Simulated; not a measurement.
## As (buckled honeycomb monolayer): band gap by G0W0 on PBEsol

Aim: the quasiparticle gap of As (buckled honeycomb monolayer), starting from PBEsol.

Calculated with an electronic-structure code; PBEsol, then G0W0 on it, plane waves, PAW.

## (1) Starting point

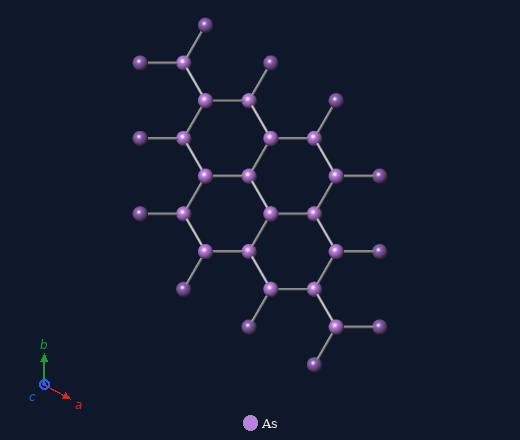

Start, viewed from above; arsenic purple. 3×3×1 cells are drawn. Some periodic images of atoms are drawn too.

The cell holds 2 atoms: 2 As. Cell: a = 3.448 Å, b = 3.448 Å, c = 29.800 Å, α = 90.0°, β = 90.0°, γ = 120.0°. Vacuum lies along c.

The start is a generated structure, not a measured one. The Coulomb interaction is cut off across the vacuum.

The logs state that the PAW files were generated under PBE.

## (2) Relaxing the structure

The structure is relaxed first.

This step: DFT, PBEsol, plane waves, PAW; PAW set soft_1.

input.yaml reads:

```yaml
crystal:
  lattice:
    - [3.4478941, 0.0, 0.0]
    - [-1.72394705, 2.9859638802, 0.0]
    - [0.0, 0.0, 29.8]
  atoms:
    - { symbol: As, position: [0.3333333333, 0.6666666667, 0.4780566795] }
    - { symbol: As, position: [0.6666666667, 0.3333333333, 0.5219433205] }
  periodic: [true, true, false]
kpoints:
  mp_grid: { grid: [9, 9, 1] }
hamiltonian:
  xc: pbesol
  pseudopotentials: { kind: paw, paw: { folder: soft_1 }, xc_functional: pbe }
scf:
  occupations: { method: fermi_dirac, width: 0.02 }
relax:
  f_tol: 0.01
  max_steps: 100
  cell: {}
```

Launch:

```console
dft run input.yaml --threads 4 --pin off --max-ram 17510MiB --backend cpu --events-out ev --progress --plain --runs-dir out
```

Numbers of over 12 decimals in the logs are rounded to 6 here.

Output:

```text
Engine: dft, aarch64-unknown-linux-gnu
Pseudopotentials: kind: paw
Pseudopotential: As, paw, valence charge 15, recommended cutoff 420 eV (normal), soft_1/As.paw
Functional definition: PBEsol
  exchange = pbesol_x
  correlation = pbesol_c
Crystal: 2 atoms, lattice volume = 306.800 Å³
Basis set: ecut = 420 eV, 5943 PW (Γ), exchange–correlation on 48×48×400 points (8 copies of the dense FFT grid, shifted against one another)
Bands: 19, of which v1, the nominal top of the filled ones, is band 15 counted from 1 (14 counted from 0)
Symmetry: 12 space group operations
Space group: P-3m1 (ITA 164), of the structure as read, at distance tolerance 6.7e-5 Å
k-points: 12 of 81
Non-local potential: As, projectors of the file, l = 0: 2, l = 1: 2, l = 2: 3, l = 3: 1
PAW form: soft (Blöchl's): semilocal exchange-correlation on the pseudo side does not see the compensation charge
PAW frozen core: As, regenerated for the run's functional, and the local potential with it (the file was generated under x = pbe(κ = 0.804, μ = 0.219515), c = pbe(β = 0.066725))
PAW one-centre angular grid: As, 590 points (default); XC on 64 Gauss nodes
Initial density: superposition of atomic densities (neutral atoms: chi_scale 0, normalization atom)
Initial wavefunctions: pseudopotential atomic-orbital guess
Functional: x = pbesol(κ = 0.804, μ = 0.123457), c = pbesol(β = 0.046)
iter 1 solved again at ethr=1.11e-3 eV; its pass at ethr=3.10e-3 eV (dr2=3.33e-1 eV) is discarded
SCF iter   1: F=—  HF=-9625.809624 eV  |F-HF|=—  |Δ(HF+E_count)|=         —  Δρ=1.17e-2  dr2=3.33e-1  ethr=1.11e-3  ⟨swp⟩=2.0  Hψ=2014  notcnv=0
preconditioner: auto → none  [insulator: Δε(μ)=1.826 eV  Ē_g=10.283 eV  σ=0.020 eV  W_gap=1.00  n_scr=16 (ndim 8)  ℏωp=6.7 eV  f_vac=0.808  D(μ)=0.00/eV (n_scr^D=0)  ε∞_Penn≈1.4]
SCF iter   2: F=—  HF=-9625.741844 eV  |F-HF|=—  |Δ(HF+E_count)|=   6.78e-2  Δρ=5.26e-3  dr2=5.17e-2  ethr=1.11e-3  ⟨swp⟩=3.1  Hψ=365  notcnv=0
SCF iter   3: F=—  HF=-9625.735105 eV  |F-HF|=—  |Δ(HF+E_count)|=   6.74e-3  Δρ=9.72e-4  dr2=2.93e-3  ethr=1.72e-4  ⟨swp⟩=4.3  Hψ=538  notcnv=0
SCF iter   4: F=—  HF=-9625.734182 eV  |F-HF|=—  |Δ(HF+E_count)|=   9.23e-4  Δρ=3.17e-4  dr2=7.82e-5  ethr=9.77e-6  ⟨swp⟩=3.9  Hψ=555  notcnv=0
SCF iter   5: F=—  HF=-9625.734193 eV  |F-HF|=—  |Δ(HF+E_count)|=   1.02e-5  Δρ=4.11e-5  dr2=1.64e-6  ethr=2.61e-7  ⟨swp⟩=3.3  Hψ=371  notcnv=0
SCF iter   6: F=-9625.734193 eV  HF=-9625.734193 eV  |F-HF|=6.88e-9  |Δ(HF+E_count)|=   1.13e-7  Δρ=1.51e-6  dr2=4.93e-9  ethr=3.33e-10  ⟨swp⟩=7.7  Hψ=1132  notcnv=0
SCF 1 converged in 6 iterations: F = -9625.734193 eV  dr2 = 4.93e-9
  greatest PAW one-centre occupation: 0.999 electrons in one spin orbital (limit 2), on the As atom at site 1 (counted from 0), in its partial waves of l = 2
relax step   1: F+E_penalty+E_count = -9625.73419270 eV  Δ(F+E_penalty+E_count) = +0.000e0 eV  max|allowed force component| = 1.647e0 eV/Å  Δτ_max = 0.0000 Å  P = +3.539 N/m  Ω = 306.800 Å³  fix = [c, alpha, beta]  reactions: c +0.000 N/m  (6 SCF iters, dr2 threshold 1.00e-7 eV, accepted)
[...]
relax step   2: F+E_penalty+E_count = -9625.82989006 eV  Δ(F+E_penalty+E_count) = -9.570e-2 eV  max|allowed force component| = 4.774e-1 eV/Å  Δτ_max = 0.0683 Å  P = +1.151 N/m  Ω = 311.099 Å³  energy of the carried Pulay correction = -1.177e-4 eV  fix = [c, alpha, beta]  reactions: c +0.000 N/m  (6 SCF iters, dr2 threshold 2.00e-7 eV, accepted)
[...]
relax step   3: F+E_penalty+E_count = -9625.85623033 eV  Δ(F+E_penalty+E_count) = -2.634e-2 eV  max|allowed force component| = 2.861e-2 eV/Å  Δτ_max = 0.0236 Å  P = +0.393 N/m  Ω = 320.329 Å³  energy of the carried Pulay correction = -3.649e-4 eV  fix = [c, alpha, beta]  reactions: c +0.000 N/m  (5 SCF iters, dr2 threshold 2.00e-7 eV, accepted)
[...]
relax step   4: F+E_penalty+E_count = -9625.85780804 eV  Δ(F+E_penalty+E_count) = -1.578e-3 eV  max|allowed force component| = 1.458e-2 eV/Å  Δτ_max = 0.0042 Å  P = +0.064 N/m  Ω = 323.704 Å³  energy of the carried Pulay correction = -4.535e-4 eV  fix = [c, alpha, beta]  reactions: c +0.000 N/m  (5 SCF iters, dr2 threshold 2.00e-7 eV, accepted)
[...]
relax step   5: F+E_penalty+E_count = -9625.85783211 eV  Δ(F+E_penalty+E_count) = -2.408e-5 eV  max|allowed force component| = 1.366e-4 eV/Å  Δτ_max = 0.0002 Å  P = +0.002 N/m  Ω = 324.202 Å³  energy of the carried Pulay correction = -4.665e-4 eV  fix = [c, alpha, beta]  reactions: c +0.000 N/m  (4 SCF iters, dr2 threshold 1.33e-8 eV, accepted)
[...]
relax step   6: F+E_penalty+E_count = -9625.85838793 eV  Δ(F+E_penalty+E_count) = -5.558e-4 eV  max|allowed force component| = 2.319e-4 eV/Å  Δτ_max = 0.0000 Å  P = +0.009 N/m  Ω = 324.202 Å³  fix = [c, alpha, beta]  reactions: c +0.000 N/m  stress off target by 8.52e-3 N/m on what of the cell is left free  SCF on the basis re-selected at this cell (its energy is not comparable with the rows above)  (5 SCF iters)
basis re-selected at this cell: Δ(F+E_penalty+E_count) = -5.558e-4 eV, ΔP = +0.006 N/m vs the last step (what re-selecting the basis moved, of the pressure what is left beyond the Pulay correction that the steps carried, after the strain that the cell walked since its last selection, with what the two solves' SCF thresholds leave and, on support functions, any second-order correction that the steps lacked; it is no m [...]
SCF converged after 5 iterations
Free energy (F): -9625.858388 eV
Harris-Foulkes:  -9625.858388 eV  (|F-HF|=1.23e-8)
Internal energy: -9625.858388 eV  (E = F + TS)
E sigma→0 (E₀):  -9625.858388 eV
Fermi energy:    -4.570317 eV
--- Per-component energies (eV) ---
  E_band       = -916.904930
  E_kinetic    = 193.158048
  E_local      = -52533.882659  (includes V_loc(G=0)·N_el)
  E_nonlocal   = -783.329403
  E_hartree    = 26289.757877
  E_xc         = -138.824733
  E_vxc        = -145.805153  (∫ρ·V_xc dr)
  E_paw        = -3942.221849  (= ΣΔE_a)
  E_vpaw       = -226.561910  (= ΣTr[D̂ρ^β])
  E_aug_tail   = -0.000014  (compensation charges beyond the density's cutoff)
  E_ewald      = 21287.551483
  E_core_change = 1.932860  (= ΣΔE_core)
  E_smearing   = -0.000000  (= −TS)
  E_closure    = 0.000000  (closes the sum)
  Σ components = -9625.858388   (vs F -9625.858388, Δ=0.00e0)
--- Forces (eV/Å), atoms counted from 1 ---
  atom   1  As     0.00000000    -0.00000000     0.00023187
  atom   2  As     0.00000000     0.00000000    -0.00023187
  max |Σ_I F_I| component: 0.00e0 eV/Å
--- 2D stress c σ (N/m, compression-positive) ---
        0.008517       0.000000       0.000000
       -0.000000       0.008517      -0.000000
        0.000000      -0.000000       0.000000
  P = ½ c Tr σ = 0.0085 N/m
--- Relaxed structure (5 steps of the walk, 5 accepted, 1 SCFs on fresh bases) ---
  F+E_penalty+E_count = -9625.85838793 eV   max|allowed force component| = 2.319e-4 eV/Å   (the final SCF, on the basis selected at the relaxed cell)
  cell:  # Å, volume = 324.2022 Å³
    - [3.544333, 0, 0]
    - [-1.772166, 3.069482, 0]
    - [0, 0, 29.8]
  atoms:
    - { symbol: As, position: [0.333333, 0.666667, 0.476692] }
    - { symbol: As, position: [0.666667, 0.333333, 0.523308] }
```

Run time: 5.6 s. Hardware: 4 threads of Arm Neoverse V1, shared host; peak memory 0.55 GiB; 20 s of CPU time.

Relaxation path:

```
step  energy less that of the first step (eV)  largest force component (eV/Å)  volume (Å³)
   1                                   0.0000                          1.6471       306.80
   2                                  -0.0957                          0.4774       311.10
   3                                  -0.1220                          0.0286       320.33
   4                                  -0.1236                          0.0146       323.70
   5                                  -0.1236                          0.0001       324.20
  6*                                  -0.1242                          0.0002       324.20
```

Relaxation steps marked * repeat the geometry before them on a plane-wave basis chosen anew for their cell, so energy and pressure can jump there.

Forces are held to the 12 operations that the run works with; a distortion that breaks them can't arise in this run.

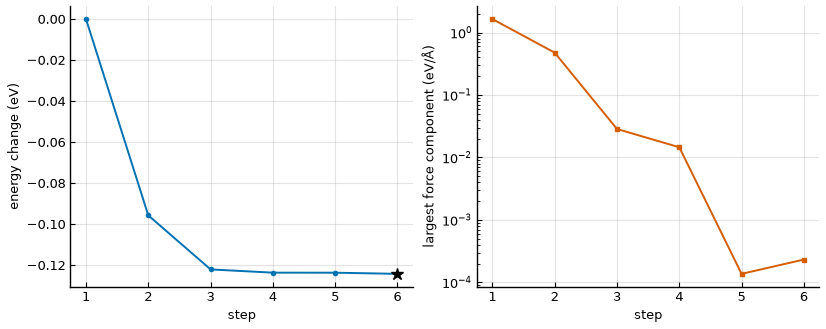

Energy and largest force along the relaxation. Stars mark steps on a basis chosen anew.

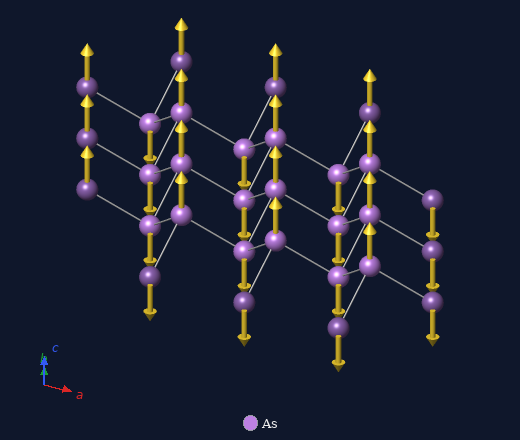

Displacements in the relaxation, exaggerated, measured against the changing cell; the longest in the cell stands for 0.04 Å. 3×3×1 cells are drawn. Some periodic images of atoms are drawn too.

```
cell as run  before  after  change
      a (Å)   3.448  3.544  +2.8 %
      b (Å)   3.448  3.544  +2.8 %
```

The atoms that moved most (Å, along periodic axes as changes of fractional coordinates times the final cell, across vacuum about the mean position):

```
atom     dx     dy      dz  length
 As1  0.000  0.000  -0.041   0.041
 As2  0.000  0.000   0.041   0.041
```

The relaxed structure:

```xyz
2
Lattice="3.5443 0.0000 0.0000 -1.7722 3.0695 0.0000 0.0000 0.0000 29.8000" Properties=species:S:1:pos:R:3
As    0.0000    2.0463   14.2054
As    1.7722    1.0232   15.5946
```

## (3) The PBEsol band structure

Levels along a band path and on the mesh show where this functional puts the band edges.

The cell differs from the one that the last finished run ended in (c 29.800 → 26.000 Å).

input.yaml reads:

```yaml
crystal:
  lattice:
    - [3.5443329079, 0.0, 0.0]
    - [-1.7721664539, 3.0694823377, 0.0]
    - [0.0, 0.0, 26.0]
  atoms:
    - { symbol: As, position: [0.3333333333, 0.6666666667, 0.4732851741] }
    - { symbol: As, position: [0.6666666667, 0.3333333333, 0.5267148259] }
  periodic: [true, true, false]
kpoints:
  mp_grid: { grid: [6, 6, 1] }
  band_path:
    path:
      - [0, 0, 0]
      - [0.5, 0, 0]
      - [0.3333333333333, 0.3333333333333, 0]
      - [0, 0, 0]
    npoints: 10
hamiltonian:
  xc: pbesol
  pseudopotentials: { kind: paw, paw: { folder: soft_1 }, xc_functional: pbe }
scf:
  occupations: { method: fermi_dirac, width: 0.02 }
  n_extra_bands: 4
output:
  eigenvalues: true
  forces: true
  stress: true
  write_density: true
  write_potential: true
  elf: true
  volumetric_format: npy
```

Output:

```text
[...]
Crystal: 2 atoms, lattice volume = 282.861 Å³
Basis set: ecut = 420 eV, 5469 PW (Γ), exchange–correlation on 48×48×360 points (8 copies of the dense FFT grid, shifted against one another)
Bands: 19, of which v1, the nominal top of the filled ones, is band 15 counted from 1 (14 counted from 0)
Symmetry: 12 space group operations
[...]
k-points: 7 of 36
[...]
SCF iter   7: F=-9625.833388 eV  HF=-9625.833388 eV  |F-HF|=4.38e-10  |Δ(HF+E_count)|=   7.09e-8  Δρ=1.11e-6  dr2=1.35e-9  ethr=1.07e-10  ⟨swp⟩=10.7  Hψ=965  notcnv=0
SCF 1 converged in 7 iterations: F = -9625.833388 eV  dr2 = 1.35e-9
[...]
NSCF: frozen V_eff on 31 k-points
WARN: The input density's exchange-correlation potential varies sharply where the density is thin. Do not read a vacuum level from v_tot or v_xc, or from such a field of the output density. On a cell that repeats whose density bears no net charge and no dipole along the vacuum's axis use v_es (v_loc + v_h of the components); under efield.dipole_correction with no amplitude use v_es + v_field, which holds any external [...]
SCF converged after 7 iterations
Free energy (F): -9625.833388 eV
[...]
Internal energy: -9625.833388 eV  (E = F + TS)
E sigma→0 (E₀):  -9625.833388 eV
Fermi energy:    -4.554847 eV
[...]
--- Forces (eV/Å), atoms counted from 1 ---
  atom   1  As    -0.00000000     0.00000000     0.03463434
  atom   2  As     0.00000000    -0.00000000    -0.03463434
  max |Σ_I F_I| component: 6.94e-18 eV/Å
--- 2D stress c σ (N/m, compression-positive) ---
        0.141978      -0.000000       0.000000
       -0.000000       0.141978       0.000000
        0.000000       0.000000       0.000000
  P = ½ c Tr σ = 0.1420 N/m
--- Band table (eV; the first three rows and the last of 7) ---
  k-point 0: bands = [... 11 lower, -12.6500, -6.0558, -5.2837, -5.2837, -3.2012, -1.7438, -1.7438, -0.4684]
  k-point 1: bands = [... 11 lower, -12.5987, -7.6505, -5.9982, -5.8833, -3.0512, -1.0817, -1.0814, 0.0230]
  k-point 2: bands = [... 11 lower, -13.2922, -9.1975, -6.9287, -6.1755, -3.8040, -1.5290, -0.6992, 1.0797]
  k-point 6: bands = [... 11 lower, -15.4071, -9.9707, -7.4493, -7.4493, -3.5033, -0.7322, -0.7322, 2.7654]
```

The job ended after 2.1 s (4 threads; peak memory 0.49 GiB).

Numbers from this step:

```yaml
filled_bands: 15
gap: 1.476 eV
valence_top_at: Γ
conduction_bottom_at: k = (0.300, 0.000, 0.000)
least_direct_gap: 2.082 eV
cell_height: 26.00 Å
thickness_between_outer_atoms: 1.389 Å
ionisation_potential_top_face: 5.284 eV
electron_affinity_top_face: 3.808 eV
```

Over mesh and path the gap is 1.476 eV, from k = Γ to k = (0.300, 0.000, 0.000). The least direct gap found is 2.082 eV, at k = Γ. On the 6×6×1 mesh alone the same run gives 1.480 eV, so that mesh misses an edge of PBEsol: 1.480 − 1.476 = +0.004 eV. The program's warnings for this run: xc potential rough in thin density.

The electronic bands at the labelled points (eV, zero at the top of the highest nominally filled band):

```
point  band 12  band 13  band 14  band 15  band 16  band 17  band 18  band 19
    Γ    -7.37    -0.77     0.00     0.00     2.08     3.54     3.54     4.82
    M    -9.30    -3.64    -2.00    -1.77     1.87     2.99     4.55     6.14
    K   -10.12    -4.69    -2.17    -2.17     1.78     4.55     4.55     8.05
    Γ    -7.37    -0.77     0.00     0.00     2.08     3.54     3.54     4.82
```

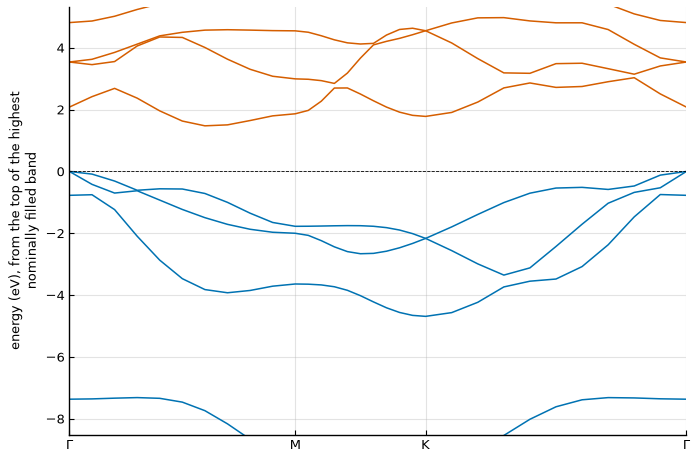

Electronic bands along the path; lines of filled and empty bands in two colours.

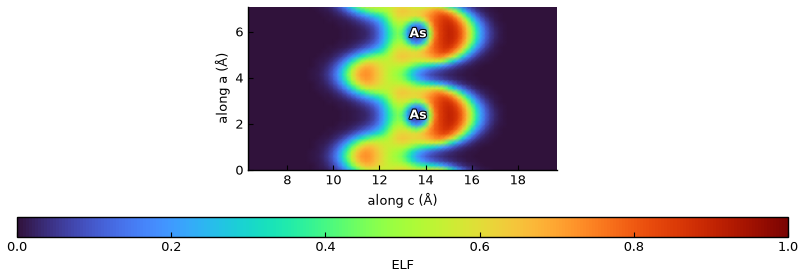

ELF in the ca plane at fractional y = 0.333, with atoms of As within 0.2 Å of it. It is the smooth field of the valence electrons, not physical close to the nuclei. The far vacuum is left out of the map.

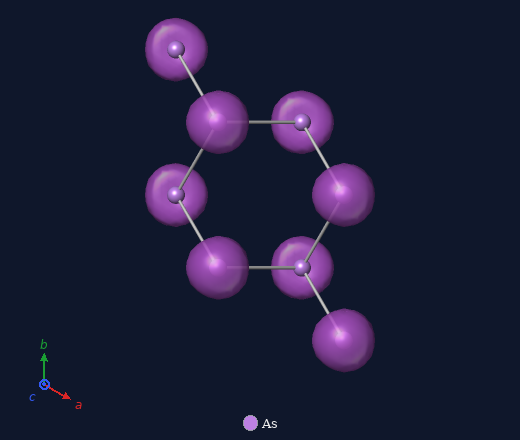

Surface of ELF = 0.83. 2×2×1 cells are drawn.

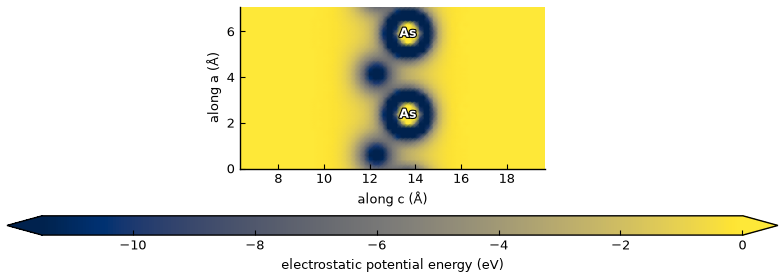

Electrostatic potential energy in the ca plane at fractional y = 0.333, with atoms of As within 0.2 Å of it. With pseudopotentials it is smooth inside the atoms' cores, unlike the true potential. The far vacuum is left out of the map.

[end of part 1 of 2]

[Paths, hosts, dates, memory and timing lines, banners, echoed tables and standing remarks are left out of the program output.]

[Logs are printed without paths, hosts, clocks, repeated set-up lines and the standing remarks that a program may print on its own settings, such as how far it seeks lower states.]

[Runs of the session that timed out or met a known fault of the program may be left out.]

[Cells called generated may have been cut or substituted from an entry of the Crystallography Open Database or the Materials Project.]

[Hosts, paths, dates, database ids (printed as entryN), source tags and the programs' standing remarks are cut or masked in the printed files.]
